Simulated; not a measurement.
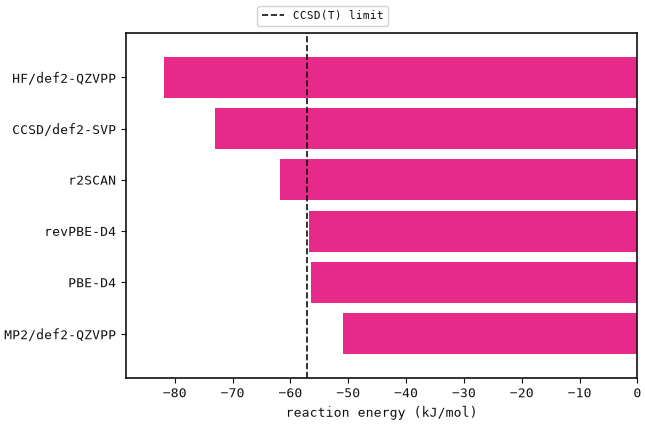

Electronic reaction energy of CH₅NSZn (C[S][Zn][NH2]) + HF (F) → CH₃FSZn (C[S][Zn][F]) + NH₃ (N) (SMILES in brackets) at several levels (functionals in def2-TZVPP unless a basis is named), isolated molecules at PBE0-D4 triple-zeta geometries, minima by their frequencies, no zero-point or thermal terms. The line is frozen-core CCSD(T) at the basis limit (MP2 extrapolated from triple and quadruple zeta, plus CCSD(T) less MP2 in a smaller set). Choice of cores on heavy atoms: Zn/Cu 3s3p. No dispersion term is added to r2SCAN. The distance of CCSD/def2-SVP and MP2/def2-QZVPP to the limit includes basis error. The limit lies 4.3 kJ/mol from CCSD(T)/def2-TZVPP, so the line itself is uncertain by a part of that.

What range do the values span, the line included?

From −81.9 kJ/mol (HF/def2-QZVPP) to −50.9 kJ/mol (MP2/def2-QZVPP).

Give the values.

| level | kJ/mol | less CCSD(T) limit |
| --- | --- | --- |
| HF/def2-QZVPP | −81.9 | −24.7 |
| CCSD/def2-SVP | −73.0 | −15.8 |
| r2SCAN | −61.9 | −4.7 |
| revPBE-D4 | −56.8 | 0.4 |
| PBE-D4 | −56.4 | 0.8 |
| MP2/def2-QZVPP | −50.9 | 6.3 |
| CCSD(T) limit | −57.2 | 0.0 |

Caveats: no scalar relativity up to krypton; one conformer of each flexible molecule.
